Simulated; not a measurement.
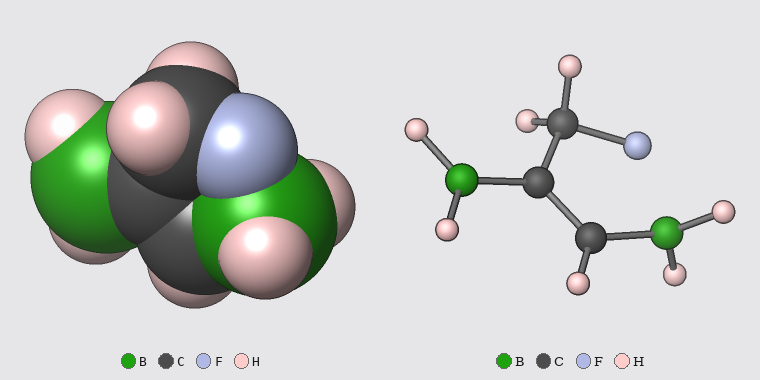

Two views of one molecule.

The geometry was computed by an optimisation with PBE0-D4/def2-TZVP. No frequency run is at hand to confirm it as a minimum.

Q: What is the molecular formula?

A: C3H7B2F, 13 atoms: 3 carbon, 7 hydrogen, 2 boron and 1 fluorine.

Q: How many bonds of each kind are drawn?

A: 4 B–H, 3 C–H, 2 C–B, 2 C–C, 1 C–F.

Q: Does it have rings?

A: It has no ring.

Q: Give a SMILES string for it.

A: B/C=C(/B)CF

Q: Which point group does it belong to?

A: Cs.

Cost: the PBE0-D4/def2-TZVP relaxation behind this (13 atoms in its input) took 36 s (wall time) on 4 threads of Arm Neoverse V1. The host was shared, and the program was a development build.
